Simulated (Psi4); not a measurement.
**triplet LiCl: levels of theory compared**

We compute a comparison of 4 runs (U-r2SCAN/cc-pVTZ, UPBE0/cc-pVTZ, UTPSS/cc-pVTZ, UCCSD(T)/cc-pVTZ) of triplet LiCl. 

The results are computed with Psi4 1.11.

2 further runs of the same task are left out: 2 that didn't finish.

## 1. Starting point

The species is LiCl (2 atoms), meant as a triplet with charge 0. As SMILES of the parent species, `[Li][Cl]`. The shape is that of a PBE0-D4/def2-TZVP optimisation. That shape belongs to the parent species and isn't relaxed for this state.

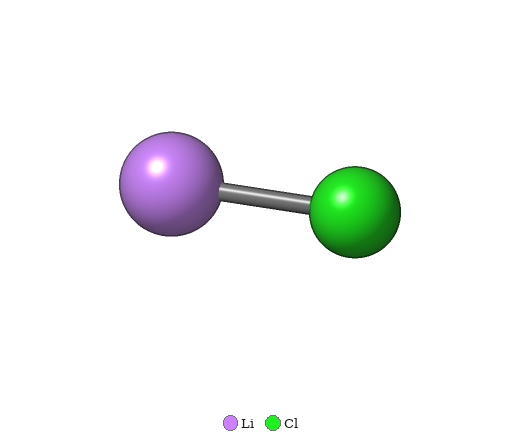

Viewed from a chosen angle; lithium purple, chlorine green.

## 2. Energy and gradient at U-r2SCAN/cc-pVTZ (run 1)

Contents of clli.dat:

```
memory 2200 MB

molecule geom {
  0 3
  Li     0.857060    -0.306110     0.430800
  Cl    -0.857060     0.306110    -0.430800
  units angstrom
  symmetry c1
}

set {
  reference            uks
  puream               true
  e_convergence        1e-09
  d_convergence        1e-08
  scf_type             pk
  dft_radial_points    99
  dft_spherical_points 590
  maxiter              100
}

gradient("r2scan/cc-pVTZ")
print_variables()
```

Started as:

```sh
$ psi4 -n 1 clli.dat clli.out
```

clli.out:

```text
[...]
  Running in c1 symmetry.
[...]
  Nuclear repulsion =   13.401573267131242
[...]
  Multiplicity = 3
[...]
  Nalpha       = 11
  Nbeta        = 9
[...]
    Number of basis functions: 64
[...]
   @UKS iter   1:  -467.56524759184907   -1.04336e-01   3.11089e-03 ADIIS/DIIS
[...]
   @UKS iter  22:  -467.58392551927017    9.66338e-13   3.52429e-09 DIIS
[...]
   @S^2 Observed:                2.005597140E+00
[...]
  @UKS Final Energy:  -467.58392551927017
   => Energetics <=
    Nuclear Repulsion Energy =             13.4015732671312424
    One-Electron Energy =                -670.1036023156902957
    Two-Electron Energy =                 219.1330935584367978
    DFT Exchange-Correlation Energy =     -30.0149900291478957
    Empirical Dispersion Energy =           0.0000000000000000
    VV10 Nonlocal Energy =                  0.0000000000000000
    Total Energy =                       -467.5839255192701671
[...]
  -Total Gradient:
     Atom            X                  Y                   Z
    ------   -----------------  -----------------  -----------------
       1        0.000000000000     0.000000000000    -0.043083380943
       2       -0.000000000001     0.000000000000     0.043257143292
[...]
```

Wall time 66 s (1 thread of Intel Xeon at 2.50GHz (Skylake/Cascade Lake), shared host); peak memory 0.95 GiB.

## 3. Energy and gradient at UPBE0/cc-pVTZ (run 2)

Contents of calc.in:

```
memory 2200 MB

molecule {
  0 3
  Li
  Cl 1 2.013796
  symmetry c1
  no_reorient
  no_com
}

set reference uks
set puream true
set e_convergence 1e-09
set d_convergence 1e-08
set scf_type pk
set dft_radial_points 99
set dft_spherical_points 590
set maxiter 100

e_tot, wfn = gradient("pbe0/cc-pVTZ", return_wfn=True)
```

Started as:

```sh
$ psi4 -n 1 calc.in calc.out
```

calc.out:

```text
[...]
  Running in c1 symmetry.
[...]
  Nuclear repulsion =   13.401574809052159
[...]
  Multiplicity = 3
[...]
  Nalpha       = 11
  Nbeta        = 9
[...]
    Number of basis functions: 64
[...]
   @UKS iter   1:  -467.43953607970775   -1.49577e-01   2.73993e-03 DIIS/ADIIS
[...]
   @UKS iter   9:  -467.45351807807788   -1.23350e-11   2.88261e-09 DIIS
[...]
   @S^2 Observed:                2.003881542E+00
[...]
  @UKS Final Energy:  -467.45351807807788
   => Energetics <=
    Nuclear Repulsion Energy =             13.4015748090521587
    One-Electron Energy =                -670.1317790446742038
    Two-Electron Energy =                 211.8263100142168582
    DFT Exchange-Correlation Energy =     -22.5496238566726710
    Empirical Dispersion Energy =           0.0000000000000000
    VV10 Nonlocal Energy =                  0.0000000000000000
    Total Energy =                       -467.4535180780778774
[...]
  -Total Gradient:
     Atom            X                  Y                   Z
    ------   -----------------  -----------------  -----------------
       1       -0.000000000000     0.000000000000     0.041666633712
       2        0.000000000000    -0.000000000000    -0.041664551497
[...]
```

It took 40 s on 1 thread of Intel Xeon at 2.50GHz (Skylake/Cascade Lake), shared host; peak memory 0.66 GiB.

## 4. Energy and gradient at UTPSS/cc-pVTZ (run 3)

Contents of clli.xyz:

```xyz
2
ClLi
Li     0.857060    -0.306110     0.430800
Cl    -0.857060     0.306110    -0.430800
```

Contents of clli.py:

```python
import psi4

psi4.set_memory('2200 MB')
psi4.set_num_threads(1)
psi4.set_output_file('output.dat', False)

with open('clli.xyz') as f:
    atoms = ''.join(f.readlines()[2:])
m = psi4.geometry('0 3\n' + atoms + 'symmetry c1')

options = {'basis': 'cc-pVTZ', 'reference': 'uks', 'puream': True, 'e_convergence': 1e-09, 'd_convergence': 1e-08, 'scf_type': 'pk', 'dft_radial_points': 99, 'dft_spherical_points': 590, 'maxiter': 100}
psi4.set_options(options)

e_tot, wfn = psi4.gradient('tpss', return_wfn=True)
psi4.oeprop(wfn, 'MULLIKEN_CHARGES', 'WIBERG_LOWDIN_INDICES', 'LOWDIN_CHARGES')
print('gradient / Eh bohr^-1')
print(e_tot.np.round(6))
print(f'energy = {wfn.energy():.10f} Eh')
```

Started as:

```sh
$ python clli.py
```

output.dat:

```text
[...]
  Running in c1 symmetry.
[...]
  Nuclear repulsion =   13.401573267131242
[...]
  Multiplicity = 3
[...]
  Nalpha       = 11
  Nbeta        = 9
[...]
    Number of basis functions: 64
[...]
   @UKS iter   1:  -467.62534329172178   -9.00665e-02   3.30007e-03 DIIS/ADIIS
[...]
   @UKS iter   9:  -467.64641952340355   -8.07177e-12   3.01355e-09 DIIS
[...]
   @S^2 Observed:                2.003641632E+00
[...]
  @UKS Final Energy:  -467.64641952340355
   => Energetics <=
    Nuclear Repulsion Energy =             13.4015732671312424
    One-Electron Energy =                -670.1216923553093920
    Two-Electron Energy =                 219.1445779665795897
    DFT Exchange-Correlation Energy =     -30.0708784018050004
    Empirical Dispersion Energy =           0.0000000000000000
    VV10 Nonlocal Energy =                  0.0000000000000000
    Total Energy =                       -467.6464195234035515
[...]
  -Total Gradient:
     Atom            X                  Y                   Z
    ------   -----------------  -----------------  -----------------
       1        0.000000000000    -0.000000000000    -0.042751236901
       2       -0.000000000000     0.000000000000     0.042733039968
[...]
  Mulliken Charges: (a.u.)
   Center  Symbol    Alpha    Beta     Spin     Total
       1    LI     2.13153  1.12548  1.00605 -0.25701
       2    CL     8.86847  7.87452  0.99395  0.25701
   Total alpha = 11.00000, Total beta =  9.00000, Total charge = -0.00000
  Lowdin Charges: (a.u.)
   Center  Symbol    Alpha    Beta     Spin     Total
       1    LI     2.52181  1.42994  1.09186 -0.95175
       2    CL     8.47819  7.57006  0.90814  0.95175
  Total alpha = 11.00000, Total beta =  9.00000, Total charge = -0.00000
[...]
```

Standard output:

```text
gradient / Eh bohr^-1
[[ 0.       -0.       -0.042751]
 [-0.        0.        0.042733]]
energy = -467.6464195234 Eh
```

Run time: 56 s. Hardware: 1 thread of Intel Xeon at 2.50GHz (Skylake/Cascade Lake), shared host; peak memory 0.95 GiB.

## 5. The energy at UCCSD(T)/cc-pVTZ (run 4)

Contents of clli.json:

```json
{
 "schema_name": "qcschema_input",
 "schema_version": 1,
 "molecule": {
  "schema_name": "qcschema_molecule",
  "schema_version": 2,
  "symbols": ["Li", "Cl"],
  "geometry": [1.61960867, -0.57846406, 0.81409401, -1.61960867, 0.57846406, -0.81409401],
  "molecular_charge": 0,
  "molecular_multiplicity": 3,
  "fix_symmetry": "c1",
  "fix_com": true,
  "fix_orientation": true
 },
 "driver": "energy",
 "model": {
  "method": "ccsd(t)",
  "basis": "cc-pVTZ"
 },
 "keywords": {
  "reference": "uhf",
  "puream": true,
  "e_convergence": 1e-09,
  "d_convergence": 1e-08,
  "scf_type": "pk",
  "num_frozen_docc": 5,
  "maxiter": 100
 }
}
```

Started as:

```sh
$ psi4 --qcschema clli.json -n 1 --memory 2200MB
```

stdout:

```text
[...]
  Running in c1 symmetry.
[...]
  Nuclear repulsion =   13.401573309362261
[...]
  Multiplicity = 3
[...]
  Nalpha       = 11
  Nbeta        = 9
[...]
    Number of basis functions: 64
[...]
   @UHF iter   1:  -466.88185404362383   -3.41949e-01   1.95343e-03 ADIIS/DIIS
[...]
   @UHF iter  11:  -466.89378949418858   -2.06342e-11   3.78522e-09 DIIS
[...]
   @S^2 Observed:                2.009357140E+00
[...]
  @UHF Final Energy:  -466.89378949418858
   => Energetics <=
    Nuclear Repulsion Energy =             13.4015733093622611
    One-Electron Energy =                -670.0201771511760853
    Two-Electron Energy =                 189.7248143476252551
    Total Energy =                       -466.8937894941885816
  UHF NO Occupations:
  HONO-2 :    9  A 1.9957813
  HONO-1 :   10  A 1.0000000
[...]
 Multipole Moments:
 ------------------------------------------------------------------------------------
     Multipole            Electronic (a.u.)      Nuclear  (a.u.)        Total (a.u.)
 ------------------------------------------------------------------------------------
 L = 1.  Multiply by 2.5417464519 to convert [e a0] to [Debye]
 Dipole X            :         21.1402674          -22.6745214           -1.5342540
 Dipole Y            :         -7.5505183            8.0984968            0.5479785
 Dipole Z            :         10.6261255          -11.3973161           -0.7711906
 Magnitude           :                                                    1.8024846
[...]
      * MP2 total energy                      = -467.068235720493533
[...]
      * CCSD total energy                     = -467.093888210784883
[...]
      * CCSD(T) total energy                     = -467.100016624697673
[...]
```

The result, in JSON:

```text
{
 "driver": "energy",
 "model": {
  "method": "ccsd(t)",
  "basis": "cc-pVTZ"
 },
 "success": true,
 "return_result": -467.1000166246977,
 "properties": {
  "calcinfo_nbasis": 64,
  "calcinfo_nmo": 64,
  "calcinfo_nalpha": 11,
  "calcinfo_nbeta": 9,
  "calcinfo_natom": 2,
  "nuclear_repulsion_energy": 13.401573309362261,
  "return_energy": -467.1000166246977,
  "scf_one_electron_energy": -670.0201771511761,
  "scf_two_electron_energy": 189.72481434762526,
  "scf_dipole_moment": [-1.5342539818427028, 0.5479785357088129, -0.7711905965758028],
  "scf_total_energy": -466.8937894941886,
  "scf_iterations": 11,
  "mp2_same_spin_correlation_energy": -0.0388328554861162,
  "mp2_opposite_spin_correlation_energy": -0.13561337081793934,
  "mp2_singles_energy": -4.299586194363457e-28,
  "mp2_doubles_energy": -0.17444622630405554,
  "mp2_correlation_energy": -0.17444622630405554,
  "mp2_total_energy": -467.06823572049353,
  "ccsd_same_spin_correlation_energy": -0.03925569568136148,
  "ccsd_opposite_spin_correlation_energy": -0.1608430209140249,
  "ccsd_singles_energy": -5.990330976233616e-17,
  "ccsd_doubles_energy": -0.20009871659538636,
  "ccsd_correlation_energy": -0.20009871659538642,
  "ccsd_total_energy": -467.0938882107849,
  "ccsd_iterations": 18,
  "ccsd_prt_pr_correlation_energy": -0.20622713050818015,
  "ccsd_prt_pr_total_energy": -467.1000166246977
 }
}
```

Wall time 1.7 min (1 thread of Intel Xeon at 2.50GHz (Skylake/Cascade Lake), shared host); peak memory 0.45 GiB.

## 6. Overview of the runs

```tsv
run	level	task	frozen core orbitals	energy (Eh)	dipole moment (D)	HOMO energy (eV)	⟨S²⟩	wall time
1	U-r2SCAN/cc-pVTZ	gradient	0	-467.583926	3.89	-2.62	2.006	66 s
2	UPBE0/cc-pVTZ	gradient	0	-467.453518	3.77	-3.17	2.004	40 s
3	UTPSS/cc-pVTZ	gradient	0	-467.646420	3.71	-2.56	2.004	56 s
4	UCCSD(T)/cc-pVTZ	energy	5	-467.100017	–	-4.60	2.009	1.7 min
```

## 7. Results

```
                                                         quantity          value
                                              run 4: total energy  -467.10002 Eh
run 4: HOMO energy (Hartree–Fock orbitals) (highest over α and β)       -4.60 eV
 run 4: LUMO energy (Hartree–Fock orbitals) (lowest over α and β)       -3.02 eV
               run 4: correlation energy (5 core orbitals frozen)     -206.2 mEh
                                            run 4: (T) correction      -6.13 mEh
                         run 4: ⟨S²⟩ of the reference determinant          2.009
                                             run 4: T1 diagnostic          0.020
```

In words: Over runs 1, 2, 3 the dipole moment (its size) runs from 3.71 D (UTPSS/cc-pVTZ) to 3.89 D (U-r2SCAN/cc-pVTZ). Totals of different functionals can't be ranked against each other. All runs together took 4.4 min, the longest 1.7 min.
